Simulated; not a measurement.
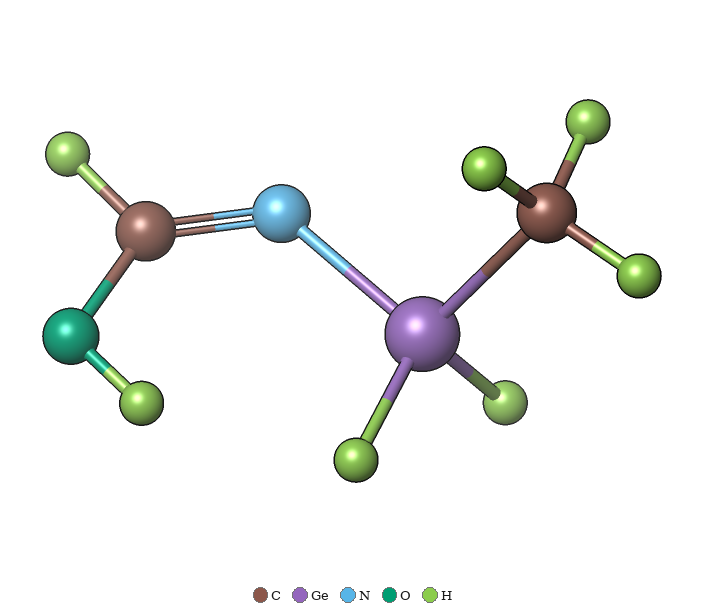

The geometry was computed by an optimisation with PBE-D4/def2-SVP. No frequency run is at hand to confirm it as a minimum.

Draw it as a skeletal formula.

SMILES: [CH3][GeH2]/[N]=C\O

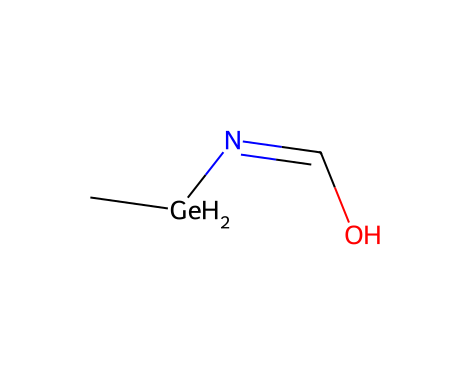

The run behind this (12 atoms in its input) needed 27 s on 4 threads of Arm Neoverse V1. The host was shared, and the program was a development build.
